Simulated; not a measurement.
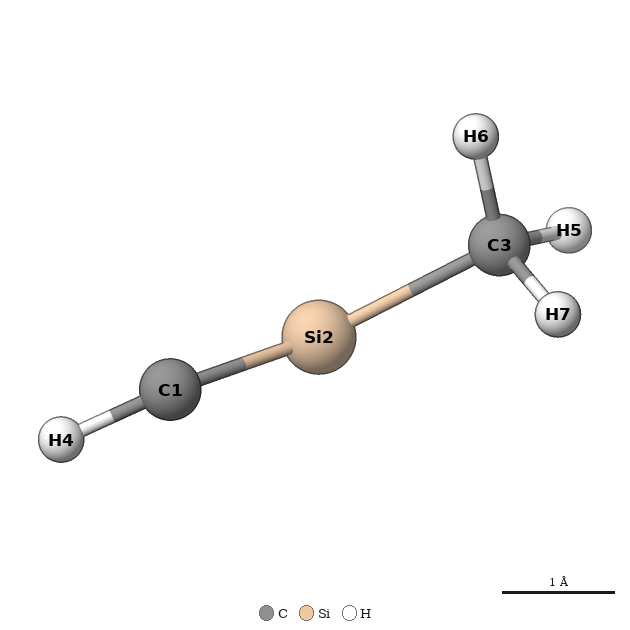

Orthographic view with a scale bar. The computed structure is the end point of a PBE0-D4/def2-TZVP optimisation. No frequency run is at hand to confirm it as a minimum.

Give an XYZ file in the frame of the picture: x to the right, y up, z towards the viewer, origin at the mean of the atomic positions.

```xyz
7
C2H4Si
C   -1.87  -0.81   0.27
Si  -0.54  -0.34  -0.53
C    1.08   0.48  -0.08
H   -2.85  -1.26   0.29
H    1.70   0.62  -0.96
H    0.87   1.46   0.36
H    1.61  -0.14   0.65
```

The PBE0-D4/def2-TZVP run behind this (7 atoms in its input) took 16 s of wall time on 2 threads of Arm Neoverse V1. The host was shared, and the program was a development build.
